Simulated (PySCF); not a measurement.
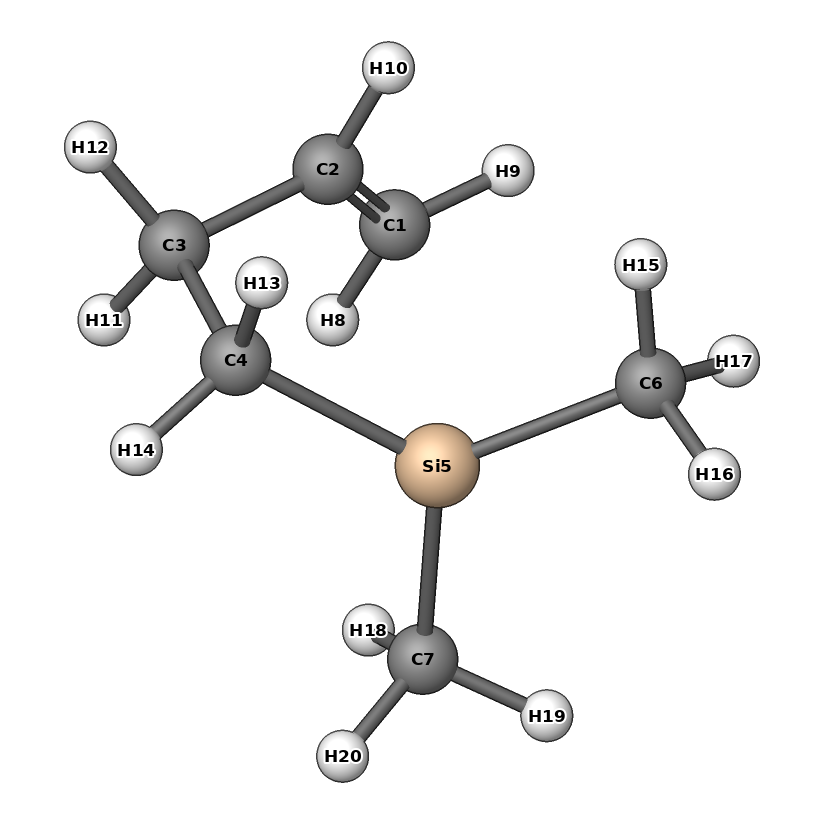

The questions are on isotropic NMR shieldings of the C atoms. State: charge +1, singlet. Geometry: an end point of a reaction path computed with GFN2-xTB. Method: GIAO PBE0/pcSseg-1 NMR shielding, non-relativistic, gas phase (PySCF 2.14.0).

Give the isotropic NMR shieldings of the C atoms atom by atom.

| atom | σ (ppm) |
| --- | --- |
| C1 | 56.0 |
| C2 | 29.1 |
| C3 | 155.4 |
| C4 | 158.0 |
| C6 | 168.2 |
| C7 | 174.8 |

Timing: the PBE0/pcSseg-1 NMR shielding run behind this (20 atoms in its input) took 24 s of wall time on one thread of Intel Xeon Platinum 8488C, with a peak memory of 0.89 GiB. The host was shared, so the time is rough.
